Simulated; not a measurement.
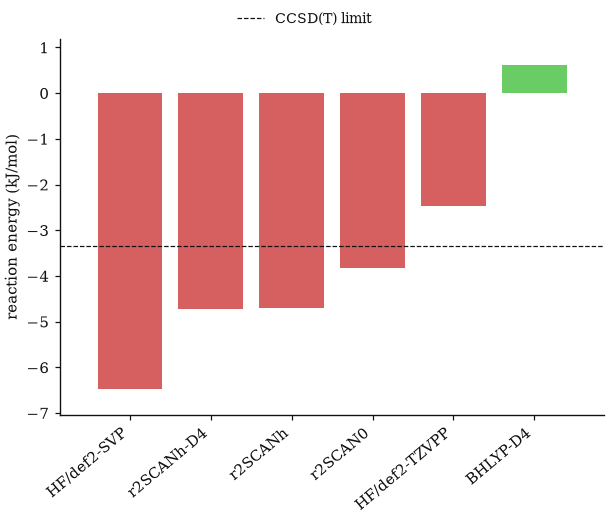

Electronic reaction energy of SiHOBr₂Cl (O[Si](Cl)(Br)Br) + CH₄BF (CBF) → CH₄BrClOSi (C[Si](O)(Cl)Br) + BHBrF (FBBr) (SMILES in brackets) at several levels (functionals in def2-TZVPP unless a basis is named), isolated molecules at PBE0-D4 triple-zeta geometries, minima by their frequencies, no zero-point or thermal terms. The line is frozen-core CCSD(T) at the basis limit (MP2 extrapolated from triple and quadruple zeta, plus CCSD(T) less MP2 in a smaller set). No dispersion term is added to r2SCANh and r2SCAN0. The distance of HF/def2-SVP to the limit includes basis error. The limit lies 5.2 kJ/mol from CCSD(T)/def2-TZVPP, so the line itself is uncertain by a part of that.

### What do zero-point energy and temperature add?

Zero-point change 1.5 kJ/mol; at 298.15 K and 1 bar the CCSD(T) limit plus thermal terms gives an enthalpy of reaction of −3.2 and a free energy of −0.6 kJ/mol (harmonic PBE0-D4 modes, ideal gas).

### Which level comes closest to the line (CCSD(T) limit), and which misses most?

Closest r2SCAN0 (−3.8 kJ/mol), against −3.3 kJ/mol; farthest BHLYP-D4 (0.6 kJ/mol).

Note: no scalar relativity up to krypton; outer-core shells are correlated without core-valence functions, which makes the correlated values less sure.
